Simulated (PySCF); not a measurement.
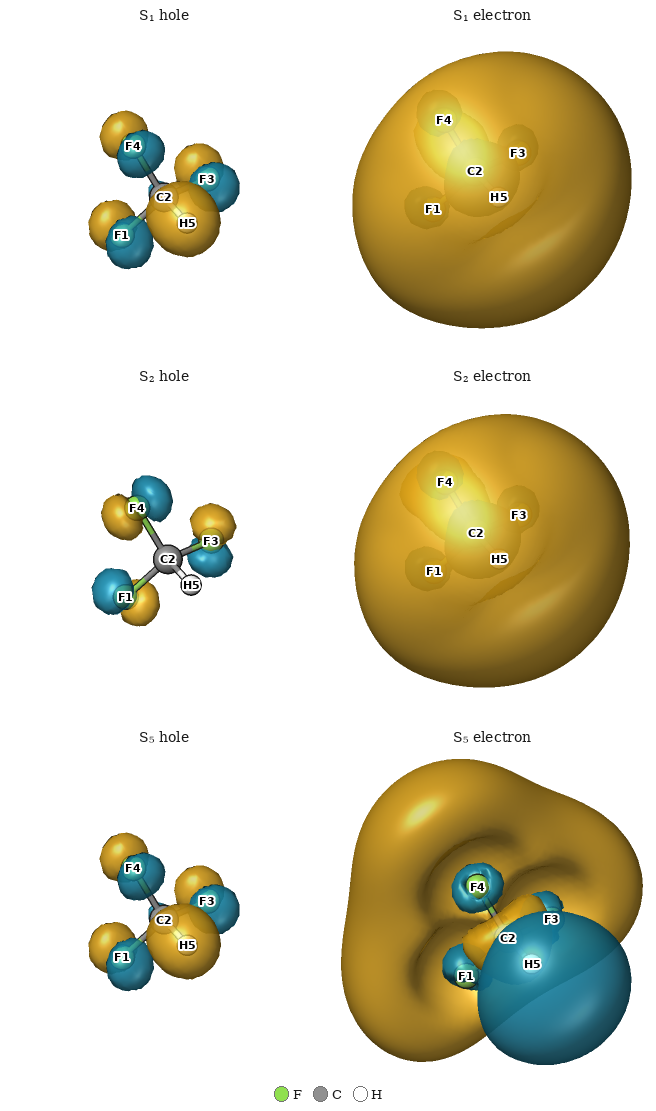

*CHF3, SMILES `FC(F)F`. Leading natural transition orbitals (TDA singlet states).*

Method: PBE0/def2-SVPD; geometry: GFN2-xTB; program: PySCF. No frequency check shows the geometry to be a minimum.

Geometry (Å), atoms numbered from 1:

```
F1       0.0107   -1.2435    0.1283
C2      -0.0001   -0.0000   -0.3371
F3      -1.0822    0.6125    0.1283
F4       1.0716    0.6310    0.1282
H5      -0.0008    0.0000   -1.4409
```

### Describe these excited states.

By state:
- S₁: 10.99 eV (113 nm), f = 0.026, diffuse (Rydberg-like) orbital; the leading pair carries 99 %; hole on F1, F3 and F4 (21 % each), C2 (19 %) and H5 (19 %), electron on H5 (41 %), C2 (20 %) and F1, F3 and F4 (13 % each) (atom shares of so diffuse an orbital are rough); their centroids lie 1.0 Å apart.
- S₂: 11.56 eV (107 nm), f = 0.000 (dark), diffuse (Rydberg-like) orbital; the leading pair carries 99 %; hole on F1, F3 and F4 (32 % each), electron on H5 (39 %), C2 (21 %) and F1, F3 and F4 (14 % each) (atom shares of so diffuse an orbital are rough); their centroids lie 1.3 Å apart.
- S₅: 12.24 eV (101 nm), f = 0.245 (bright), diffuse (Rydberg-like) orbital; the leading pair carries 100 %; hole on F1, F3 and F4 (21 % each), C2 (19 %) and H5 (19 %), electron on F1, F3 and F4 (22 % each), H5 (21 %) and C2 (12 %) (atom shares of so diffuse an orbital are rough); their centroids lie 0.7 Å apart; S₆ lies within 0.1 eV of it.

The PySCF run behind this (5 atoms in its input) took 67 s of wall time on one thread of Arm Neoverse V2. The host was shared, so the time is rough.
